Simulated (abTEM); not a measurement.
# Monolayer TiS₂ in a transmission electron microscope

Monolayer TiS₂, with a = 3.410 Å in the plane. Simulated picture (abTEM, multislice) for a parallel beam of 60 keV electrons through the single layer, with a spherical aberration of 2.0 µm and a 35 mrad aperture. Underfocus counts as positive. On the right, the intensity at the marked columns in five pictures at separate settings of the focus.

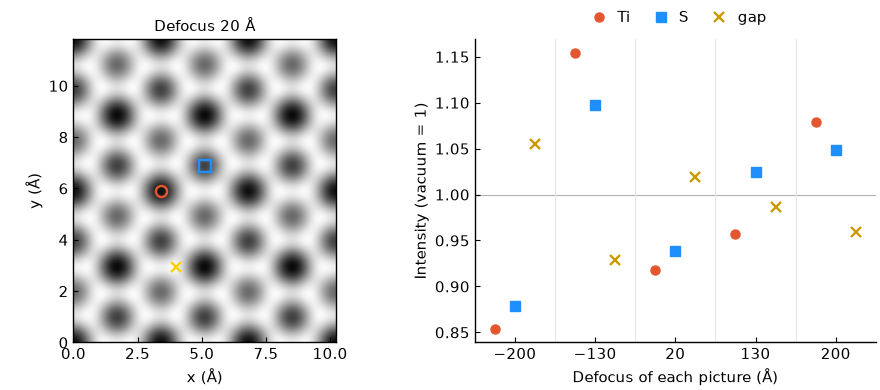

The Ti column is dark at a defocus of −200 Å (0.85 of the vacuum level) and bright at −130 Å (1.15). Whether atoms look dark or bright is a matter of focus, which is why such pictures are read beside a simulation. In the picture shown, the darkest of these places is the Ti column (0.92) and the brightest the gap (1.02).

Cost of the run (abTEM, HRTEM image, TiS2): 7.2 s of wall time on 1 thread of Arm Neoverse N1, shared host.
